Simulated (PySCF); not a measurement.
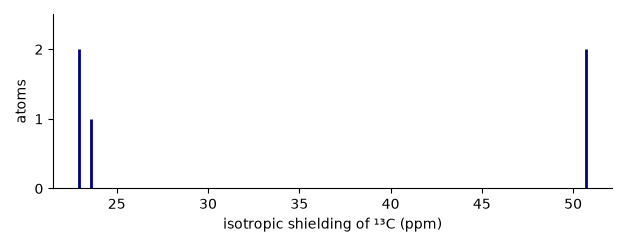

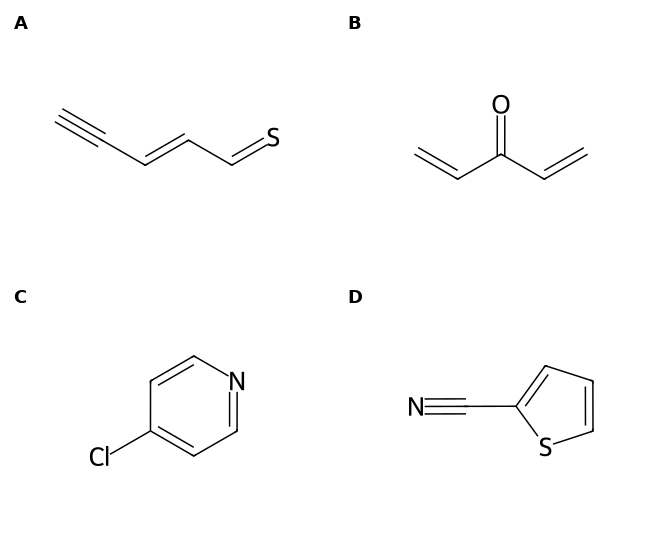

The sticks are computed shieldings of one of the molecules, for one fixed geometry (PBE0-D3(BJ)/def2-SVP) with near-equal lines merged to their mean. Low shielding means a high chemical shift. Method: GIAO PBE0/pcSseg-2 NMR shielding, non-relativistic, gas phase (PySCF 2.14.0).

Match the spectrum to a structure.

Answer. C, `Clc1ccncc1`. Its 5 C atoms give lines at 22.9 (2 atoms), 23.6, 50.7 (2 atoms) ppm.

Timing: 4 timed runs behind this (PBE0/pcSseg-2 NMR shielding; inputs of 10 to 12 atoms) needed 32 to 74 s of wall time each, on one thread (processor not recorded).
